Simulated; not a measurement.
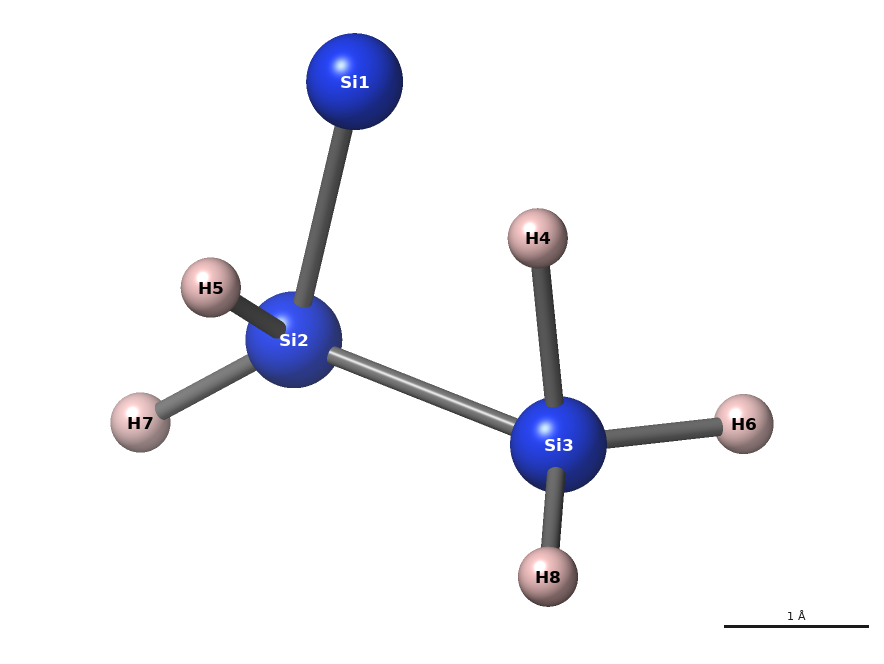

State: charge +1, singlet. The geometry was computed by an optimisation with PBE0-D4/def2-TZVP. No frequency run is at hand to confirm it as a minimum.

Give these bond angles: Si1–Si2–Si3, Si1–Si2–H5, Si1–Si2–H7, Si3–Si2–H5, Si3–Si2–H7, H5–Si2–H7, Si2–Si3–H4, Si2–Si3–H6, Si2–Si3–H8, H4–Si3–H6, H4–Si3–H8, H6–Si3–H8.

```json
{"angle": "Si1–Si2–Si3", "degrees": "79.8"}
{"angle": "Si1–Si2–H5", "degrees": "50.5"}
{"angle": "Si1–Si2–H7", "degrees": "140.7"}
{"angle": "Si3–Si2–H5", "degrees": "84.8"}
{"angle": "Si3–Si2–H7", "degrees": "137.6"}
{"angle": "H5–Si2–H7", "degrees": "110.5"}
{"angle": "Si2–Si3–H4", "degrees": "82.8"}
{"angle": "Si2–Si3–H6", "degrees": "116.7"}
{"angle": "Si2–Si3–H8", "degrees": "122.7"}
{"angle": "H4–Si3–H6", "degrees": "102.4"}
{"angle": "H4–Si3–H8", "degrees": "100.2"}
{"angle": "H6–Si3–H8", "degrees": "118.3"}
```

Run time: the PBE0-D4/def2-TZVP run behind this (8 atoms in its input) took 20 s (wall time) on 2 threads of Arm Neoverse V1. The host was shared with other jobs. The program was a development build.
